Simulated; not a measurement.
## BeCl2 (model cell, started as fluorite): phonons and vibrational spectra

How does BeCl2 (model cell, started as fluorite) vibrate, and is this structure a minimum?

Calculated with an electronic-structure code; DFT PBEsol, scalar-relativistic, plane waves, PAW; PAW set soft_1.

The structure was built from a prototype and need not be the compound's stable phase.

## Step 1: Set-up

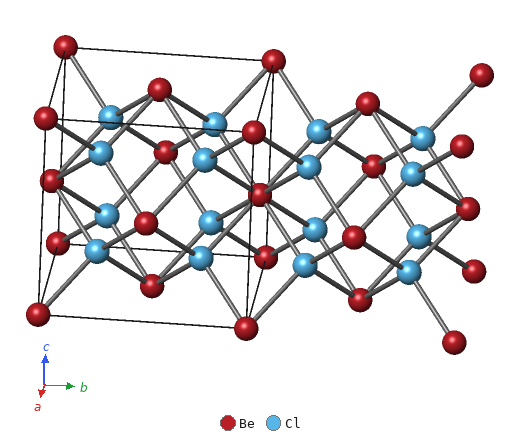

The cell as given, slightly off an axis (beryllium red, chlorine blue). 1×2×1 cells are drawn. This picture shows the conventional cell, with its axes. Some periodic images of atoms are drawn too.

## Step 2: Rough relaxation

The start is far from rest, so a relaxation with loose tolerances brings it close first.

Input file input.yaml:

```yaml
crystal:
  lattice:
    - [0.0, 2.68791, 2.68791]
    - [2.68791, 0.0, 2.68791]
    - [2.68791, 2.68791, 0.0]
  atoms:
    - { symbol: Be, position: [0.0, 0.0, 0.0] }
    - { symbol: Cl, position: [0.25, 0.25, 0.25] }
    - { symbol: Cl, position: [0.75, 0.75, 0.75] }
kpoints:
  mp_grid: { grid: [6, 6, 6] }
hamiltonian:
  xc: pbesol
  pseudopotentials: { kind: paw, paw: { folder: soft_1 }, xc_functional: pbe }
scf:
  occupations: { method: gaussian, width: 0.1 }
output:
  forces: true
  stress: true
  eigenvalues: true
relax:
  adjacent_minimum: "off"
  f_tol: 0.05
  max_steps: 80
  cell: { stress_tol: 0.5 }
```

On the command line:

```sh
$ dft run input.yaml --threads 4 --pin off --max-ram 10240MiB --backend cpu --events-out ev --progress --plain --runs-dir out
```

Numbers of over 12 decimals in the logs are rounded to 6 here.

Log:

```text
The last accepted step is kept in <dir> (removed where the run ends without a failure and the disk answers)
Engine: dft, x86_64-unknown-linux-gnu
Pseudopotentials: kind: paw
Pseudopotential: Be, paw, valence charge 2, recommended cutoff 420 eV (normal), soft_1/Be.paw
Pseudopotential: Cl, paw, valence charge 7, recommended cutoff 420 eV (normal), soft_1/Cl.paw
Functional definition: PBEsol
[...]
--- Relaxed structure (5 steps of the walk, 5 accepted, 1 SCFs on fresh bases) ---
  F+E_penalty+E_count = -2213.15512155 eV   max|allowed force component| = 4.163e-17 eV/Å   (the final SCF, on the basis selected at the relaxed cell)
  cell:  # Å, volume = 51.8575 Å³
    - [0, 2.959787, 2.959787]
    - [2.959787, 0, 2.959787]
    - [2.959787, 2.959787, 0]
  atoms:
    - { symbol: Be, position: [0, 0, 0] }
    - { symbol: Cl, position: [0.25, 0.25, 0.25] }
    - { symbol: Cl, position: [0.75, 0.75, 0.75] }
[key lines of the parts left out:]
SCF converged after 4 iterations
Free energy (F): -2213.155122 eV
Fermi energy:    5.986102 eV
P = ⅓ Tr σ = 0.0278 GPa (0.278 kbar)
```

Run time: 1.1 s. Hardware: 4 threads of Intel Xeon Platinum 8488C (Sapphire Rapids), shared host; peak memory 0.43 GiB.

The steps of the relaxation:

```csv
step,energy less that of the first step (eV),largest force component (eV/Å),pressure (GPa),volume (Å³)
1,0.0000,0.0000,36.31,38.84
2,-0.8704,0.0000,14.06,44.64
3,-1.1182,0.0000,3.87,49.29
4,-1.1465,0.0000,0.74,51.31
5,-1.1477,0.0000,0.00,51.86
6*,-1.1496,0.0000,0.03,51.86
```

Relaxation steps marked * repeat the geometry before them on a plane-wave basis chosen anew for their cell, so energy and pressure can jump there.

Forces are held to the 48 operations that the run works with; a distortion that breaks them can't arise in this run.

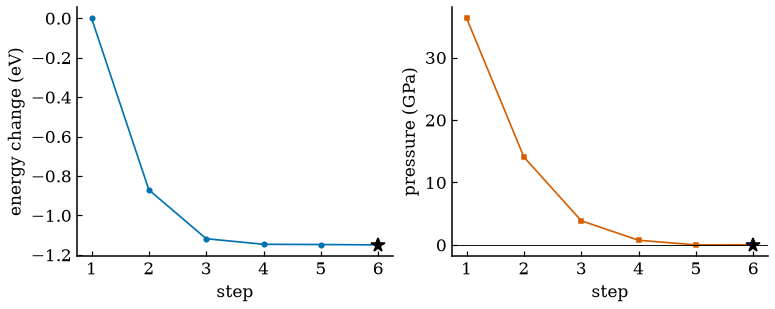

Energy and pressure along the relaxation. Stars mark steps on a basis chosen anew.

```csv
"conventional cell, symmetrised",before,after,change
a (Å),5.376,5.920,+10.1 %
b (Å),5.376,5.920,+10.1 %
c (Å),5.376,5.920,+10.1 %
volume (Å³/atom),12.95,17.29,+33.5 %
```

The relaxed structure:

```xyz
3
Lattice="0.0000 2.9598 2.9598 2.9598 0.0000 2.9598 2.9598 2.9598 0.0000" Properties=species:S:1:pos:R:3 pbc="T T T"
Be    0.0000    0.0000    0.0000
Cl    1.4799    1.4799    1.4799
Cl    4.4397    4.4397    4.4397
```

Numbers from this step:

```
pressure           : 0.02783 GPa
gap on the k-mesh  : 1.898 eV
volume per atom    : 17.29 Å³
direct gap on mesh : 1.898 eV
```

In this step the volume went from 12.95 to 17.29 Å³/atom.

## Step 3: Bringing the structure to rest

Harmonic phonons are second derivatives at a point where the forces vanish, and they are wanted at zero stress, so atoms and cell are relaxed first.

input.yaml, the sections that differ from step 2:

```yaml
crystal:
  lattice:
    - [0.0, 2.9597871001, 2.9597871001]
    - [2.9597871001, 0.0, 2.9597871001]
    - [2.9597871001, 2.9597871001, 0.0]
  atoms:
    - { symbol: Be, position: [0.0, 0.0, 0.0] }
    - { symbol: Cl, position: [0.25, 0.25, 0.25] }
    - { symbol: Cl, position: [0.75, 0.75, 0.75] }
kpoints:
  mp_grid: { grid: [8, 8, 8] }
scf:
  occupations: { method: gaussian, width: 0.02 }
relax:
  adjacent_minimum: "off"
  f_tol: 0.005
  max_steps: 80
  cell: { stress_tol: 0.05 }
# hamiltonian, output: as in step 2
```

Log:

```text
[...]
Crystal: 3 atoms, lattice volume = 51.857 Å³
Basis set: ecut = 420 eV, 965 PW (Γ), exchange–correlation on 60×60×60 points (8 copies of the dense FFT grid, shifted against one another)
Bands: 12, of which v1, the nominal top of the filled ones, is band 8 counted from 1 (7 counted from 0)
Symmetry: 48 space group operations
[...]
k-points: 29 of 512
[...]
--- Relaxed structure (1 steps of the walk, 1 accepted, 1 SCFs on fresh bases) ---
[...]
cell:  # Å, volume = 51.8575 Å³
    - [0.0, 2.9597871001, 2.9597871001]
    - [2.9597871001, 0.0, 2.9597871001]
    - [2.9597871001, 2.9597871001, 0.0]
  atoms:
    - { symbol: Be, position: [0.0, 0.0, 0.0] }
    - { symbol: Cl, position: [0.25, 0.25, 0.25] }
    - { symbol: Cl, position: [0.75, 0.75, 0.75] }
[key lines of the parts left out:]
SCF converged after 5 iterations
Free energy (F): -2213.155215 eV
Fermi energy:    5.986064 eV
P = ⅓ Tr σ = 0.0280 GPa (0.280 kbar)
```

Elapsed: 0.69 s, on 4 threads; peak memory 0.46 GiB; 2 s of CPU time.

Little changed from the start: no atom moved by 0.005 Å and no cell edge by 0.1 %.

This step gave:

```
pressure : 0.02804 GPa
```

In this step the volume went from 17.29 to 17.29 Å³/atom.

## Step 4: Tight relaxation

Phonons need a cell at rest on their own settings, so the relaxation is repeated with tight tolerances on forces and stress on the k mesh and occupations of the first response run.

Edit input.yaml of step 3 so:

```diff
@@ -15,3 +15,3 @@
 scf:
-  occupations: { method: gaussian, width: 0.02 }
+  occupations: { method: fixed }
 output:
@@ -22,4 +22,4 @@
   adjacent_minimum: "off"
-  f_tol: 0.005
-  max_steps: 80
-  cell: { stress_tol: 0.05 }
+  f_tol: 0.001
+  max_steps: 60
+  cell: { stress_tol: 0.01 }
```

Log:

```text
[...]
Crystal: 3 atoms, lattice volume = 51.857 Å³
Basis set: ecut = 420 eV, 965 PW (Γ), exchange–correlation on 60×60×60 points (8 copies of the dense FFT grid, shifted against one another)
Bands: 12, of which v1, the nominal top of the filled ones, is band 8 counted from 1 (7 counted from 0)
Symmetry: 48 space group operations
[...]
k-points: 29 of 512
[...]
k-point 28: bands = [... 4 lower, 1.7273, 1.7273, 4.6729, 4.7847, 8.2719, 10.2668, 11.3863, 11.3863]
--- Relaxed structure (2 steps of the walk, 2 accepted, 1 SCFs on fresh bases) ---
[...]
cell:  # Å, volume = 51.8857 Å³
    - [0, 2.960325, 2.960325]
    - [2.960325, 0, 2.960325]
    - [2.960325, 2.960325, 0]
  atoms:
    - { symbol: Be, position: [0, 0, 0] }
    - { symbol: Cl, position: [0.25, 0.25, 0.25] }
    - { symbol: Cl, position: [0.75, 0.75, 0.75] }
[key lines of the parts left out:]
SCF converged after 7 iterations
Free energy (F): -2213.155219 eV
Fermi energy:    5.029422 eV
P = ⅓ Tr σ = -0.0090 GPa (-0.090 kbar)
```

The job ended after 0.9 s (4 threads; peak memory 0.45 GiB).

Little changed from the start: no atom moved by 0.005 Å and no cell edge by 0.1 %.

This step gave:

```
pressure           : -0.009012 GPa
gap on the k-mesh  : 1.900 eV
volume per atom    : 17.30 Å³
direct gap on mesh : 1.900 eV
```

The forces vanish by symmetry and the pressure is -0.009 GPa, within the tolerances set. The cell now holds 17.30 Å³/atom.

## Step 5: Linear response at the zone centre

The zone centre comes first: it holds the modes that light can see, as far as symmetry allows. The response to a homogeneous field gives the Born charges and the dielectric tensor, and its change with displacement the Raman tensors.

input.yaml, the sections that differ from step 4:

```yaml
crystal:
  lattice:
    - [0.0, 2.960324773, 2.960324773]
    - [2.960324773, 0.0, 2.960324773]
    - [2.960324773, 2.960324773, 0.0]
  atoms:
    - { symbol: Be, position: [0.0, 0.0, 0.0] }
    - { symbol: Cl, position: [0.25, 0.25, 0.25] }
    - { symbol: Cl, position: [0.75, 0.75, 0.75] }
output:
  eigenvalues: true
phonons:
  method: dfpt
  dielectric: true
  rigid_motions: translations
  raman: true
# kpoints, hamiltonian, scf: as in step 4
# relax: removed
```

Log:

```text
[...]
Crystal: 3 atoms, lattice volume = 51.886 Å³
Basis set: ecut = 420 eV, 965 PW (Γ), exchange–correlation on 60×60×60 points (8 copies of the dense FFT grid, shifted against one another)
Bands: 12, of which v1, the nominal top of the filled ones, is band 8 counted from 1 (7 counted from 0)
Symmetry: 48 space group operations
k-points: 95 of 512 (irreducible under 4 space group operations, time reversal used)
[...]
SCF iter   1: F=—  HF=-2213.327174 eV  |F-HF|=—  |Δ(HF+E_count)|=         —  Δρ=2.75e-2  dr2=5.95e-1  ethr=3.10e-3  ⟨swp⟩=5.4  Hψ=6849  notcnv=0  defer=86
[...]
SCF iter   8: F=-2213.155219 eV  HF=-2213.155219 eV  |F-HF|=3.64e-12  |Δ(HF+E_count)|=   2.00e-9  Δρ=3.52e-7  dr2=2.29e-11  ethr=1.00e-12  ⟨swp⟩=7.4  Hψ=8075  notcnv=0
SCF 1 converged in 8 iterations: F = -2213.155219 eV  dr2 = 2.29e-11
[...]
DFPT response loops at Γ: preconditioner auto → none (the input reference at scf.mixing.eps_inf says where Resta's filter doesn't serve); β = 0.50; Broyden in place of MSR1
── the response to a field inside a basis, on 8×8×8 k-points: an SCF that follows is theirs, and a resumed run solves both again ──
Bands: 9, of which v1, the nominal top of the filled ones, is band 8 counted from 1 (7 counted from 0)
k-points: 60
[...]
Eigensolver: Dense (60 Hₖ)
SCF iter   1: F=—  HF=-2213.153604 eV  |F-HF|=—  |Δ(HF+E_count)|=         —  Δρ=8.63e-5  dr2=5.71e-7  ethr=1.00e-1
[...]
SCF iter   4: F=-2213.153606 eV  HF=-2213.153606 eV  |F-HF|=1.60e-10  |Δ(HF+E_count)|=   1.74e-9  Δρ=6.72e-7  dr2=9.37e-11  ethr=4.98e-11
SCF 1 converged in 4 iterations: F = -2213.153606 eV  dr2 = 9.37e-11
[...]
SCF converged after 8 iterations
Free energy (F): -2213.155219 eV
[...]
Internal energy: -2213.155219 eV  (E = F + TS)
E sigma→0 (E₀):  -2213.155219 eV
Fermi energy:    5.029423 eV
[...]
--- Band table (eV; the first three rows and the last of 95) ---
  k-point 0: bands = [... 4 lower, 1.1868, 3.4621, 3.4621, 3.4621, 6.9799, 8.4281, 8.4281, 8.4281]
  k-point 1: bands = [... 4 lower, 1.1977, 3.0875, 3.2820, 3.2820, 7.5430, 8.6726, 8.6726, 8.6805]
  k-point 2: bands = [... 4 lower, 1.2542, 2.4016, 2.8438, 2.8438, 8.3687, 9.3563, 9.3563, 9.7560]
  k-point 94: bands = [... 4 lower, 1.7273, 1.7273, 4.6729, 4.7847, 8.2719, 10.2668, 11.3863, 11.3863]
--- Phonons (Γ-DFPT): 2 representative perturbations + reference, on 95 of 512 k-points (Σ response iterations 6) ---
  k mesh reduced under 4 symmetry operations, with k and −k counted as one. Each operation leaves every solved perturbation unchanged. A smaller set is not considered because the run solves the response to a homogeneous field
  ASR residual: 2.491e-4 → 0.000e0 eV/Å²; symmetrization residual: 4.035e-7 eV/Å²
  ASR residual per site (eV/Å²): 5.76e-5 2.49e-4 2.49e-4
  Γ frequencies (cm⁻¹): -291.76 -291.76 -291.76 0.00 0.00 0.00 219.28 219.28 219.28
  ε∞ (high-frequency dielectric tensor):
        4.597629     0.000000    -0.000000
        0.000000     4.597629     0.000000
       -0.000000     0.000000     4.597629
  softest optical mode at Γ: -291.76 cm⁻¹; the repairs (sum rule, projections) moved no ω² at Γ by more than (1.42 cm⁻¹)²
  Born effective charges Z* (e; rows j = field, columns β = displacement):
    site 0:
         2.91491    0.00000    0.00000
        -0.00000    2.91491    0.00000
         0.00000    0.00000    2.91491
    site 1:
        -1.45745   -0.00000    0.00000
         0.00000   -1.45745    0.00000
        -0.00000   -0.00000   -1.45745
    site 2:
        -1.45745    0.00000   -0.00000
         0.00000   -1.45745   -0.00000
        -0.00000   -0.00000   -1.45745
  Z* charge neutrality: 5.254e-4 e pre-enforcement
  solved inside a basis spanned on kpoints, on 8×8×8 k-points transformed towards the longest dipole: ε∞ is read to err by 1.1e-2, Z* by 9.4e-3 e (field_mesh: kpoints solves on kpoints); Z* is corrected for what the basis lacks
  Raman tensors (in the event stream and the table raman_tensors.tsv): an entry may err by 5.5e-3 Å², one of the second-order susceptibility by 4.1e-20 pm/V (basis, points and sum rule); their sum over the sites missed zero by 4.441e-16 Å² ahead of its enforcement
  optical modes at Γ without the LO–TO term, one row a degenerate level:
      ω (cm⁻¹)  modes    IR ((D/Å)²/amu)  static Raman (Å⁴/amu)  depolarisation
       -291.76      3            73.5479                 0.0000               —
        219.28      3             0.0000                22.8504           0.750
  optical modes at Γ + LO–TO along q̂ = [1.0000, 0.0000, 0.0000]:
      ω (cm⁻¹)  modes    IR ((D/Å)²/amu)  static Raman (Å⁴/amu)  depolarisation
       -291.76      2            49.0319                 0.0000               —
        219.28      3             0.0000                22.8504           0.750
        366.15      1            24.5160                 0.0000               —
  optical modes at Γ + LO–TO along q̂ = [0.0000, 1.0000, 0.0000]:
      ω (cm⁻¹)  modes    IR ((D/Å)²/amu)  static Raman (Å⁴/amu)  depolarisation
       -291.76      2            49.0319                 0.0000               —
        219.28      3             0.0000                22.8504           0.750
        366.15      1            24.5160                 0.0000               —
  optical modes at Γ + LO–TO along q̂ = [0.0000, 0.0000, 1.0000]:
      ω (cm⁻¹)  modes    IR ((D/Å)²/amu)  static Raman (Å⁴/amu)  depolarisation
       -291.76      2            49.0319                 0.0000               —
        219.28      3             0.0000                22.8504           0.750
        366.15      1            24.5160                 0.0000               —
```

The job ended after 25 s (4 threads; peak memory 0.83 GiB).

Numbers from this step:

* sum-rule residual before enforcement: 2.49e-4 eV/Å²
* miss of the charge sum rule: 5.25e-4 e
* estimated error of the dielectric tensor: 0.01089
* estimated error of the Born charges: 0.009438 e
* point group: m-3m
* highest optical mode at the zone centre (no LO-TO term): 219.3 cm⁻¹
* lowest optical zone-centre mode: -291.8 cm⁻¹
* mean high-frequency dielectric constant: 4.598
* largest Born charge (third of the trace): 2.915 e
* top of the zone-centre spectrum with the field: 366.1 cm⁻¹

Without the LO-TO term. Patterns of degenerate modes are one choice out of their space. The modes at Γ (shares of kinetic energy by element, %) (negative means imaginary):

```csv
mode,frequency (cm⁻¹),symmetry,Be %,Cl %
1,-291.8,T1u,89,11
2,-291.8,T1u,89,11
3,-291.8,T1u,89,11
4,0.0,acoustic,11,89
5,0.0,acoustic,11,89
6,0.0,acoustic,11,89
7,219.3,T2g,0,100
8,219.3,T2g,0,100
9,219.3,T2g,0,100
```

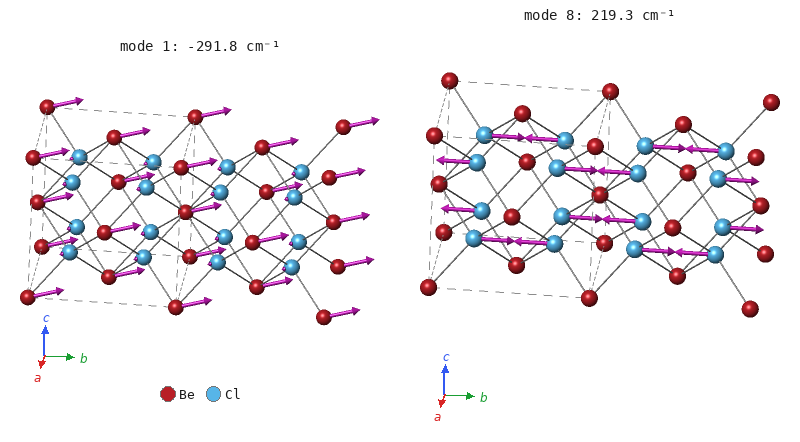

Displacement patterns of modes 1 and 8 at Γ; arrows are exaggerated. 1×2×1 conventional cells are drawn. Some periodic images of atoms are drawn too.

Optical modes at the zone centre, without and with the macroscopic field of the longitudinal modes; each column is sorted by frequency, so a row need not hold one and the same mode. Modes with and without the field, by row:

```csv
rank among optical modes,no field (cm⁻¹),"q along (1, 0, 0) (cm⁻¹)"
1,-291.8,-291.8
2,-291.8,-291.8
3,-291.8,219.3
4,219.3,219.3
5,219.3,219.3
6,219.3,366.1
```

Born charge (rows field, columns displacement) (e), principal values of the symmetric part by kind of site:

```csv
atom,atoms with these values,low,middle,high,mean
Be1,1,2.91,2.91,2.91,2.91
Cl2,2,-1.46,-1.46,-1.46,-1.46
```

In full for Cl2:

```
-1.46  0.00  0.00
 0.00 -1.46  0.00
 0.00  0.00 -1.46
```

High-frequency dielectric tensor:

```
4.60 0.00 0.00
0.00 4.60 0.00
0.00 0.00 4.60
```

Activity x (w_L - w)^4 (n + 1)/w, 532 nm, 300 K; imaginary modes are left out; the tensors are static ones, while 532 nm light lies above the computed direct gap, where resonance would change the heights; modes without the macroscopic field alone. Raman lines, with heights relative to the strongest:

```csv
position (cm⁻¹),label,relative intensity
219,T2g,100
```

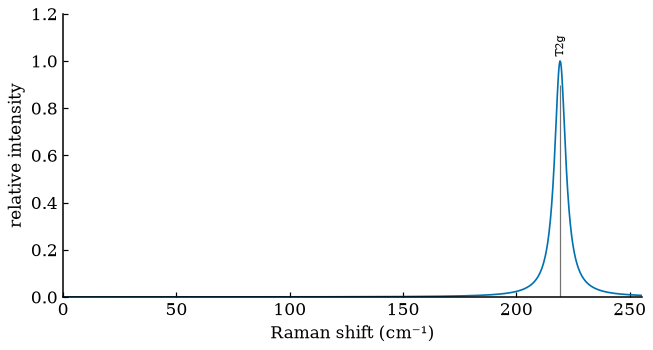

The Raman spectrum, broadened with Lorentzians of width 6 cm⁻¹; bars mark the lines.

Before it was imposed, the acoustic sum rule was missed by 2.5e-4 eV/Å² and the charge sum rule by 5.3e-4 e. Small misses are needed for a sound result but don't prove that mesh and cutoff are converged. The lowest optical mode is imaginary, 291.8i cm⁻¹, so the energy falls along it.

(Continued in part 2 of 2.)

[Logs are printed without paths, hosts, clocks, repeated set-up lines and the standing remarks that a program may print on its own settings, such as how far it seeks lower states.]

[Hosts, paths, dates, database ids (printed as entryN), source tags and the programs' standing remarks are cut or masked in the printed files.]
